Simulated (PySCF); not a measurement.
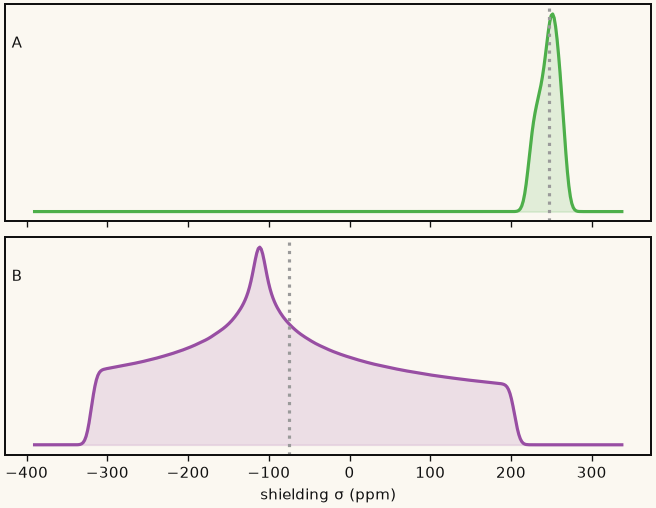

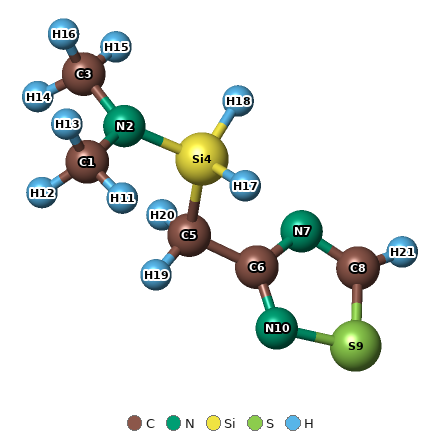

Static powder patterns (¹⁵N) from GIAO shielding tensors of C₅H₁₁N₃SSi, SMILES CN(C)[SiH2]Cc1ncsn1, PBE0/pcSseg-1 (IEF-PCM chloroform) with PySCF, at a PBE0-D3(BJ)/def2-SVP geometry (no frequency check); absolute shielding, one fixed geometry of the isolated molecule without any motion, no dipolar terms. The dotted line is the isotropic value; skew is 3(σiso − σ22)/span.

> The panels belong to N2 and N7. Which is which?

panel A: N2, σ11, σ22, σ33 = 222, 251, 267 ppm, isotropic 247, span 45 ppm, skew −0.29; panel B: N7, σ11, σ22, σ33 = −320, −111, 204 ppm, isotropic −76, span 524 ppm, skew 0.20.

Caveats: one conformer of a flexible molecule.

Run time: the PBE0/pcSseg-1 NMR shielding run behind this (21 atoms in its input) took 72 s on one thread (processor not recorded).
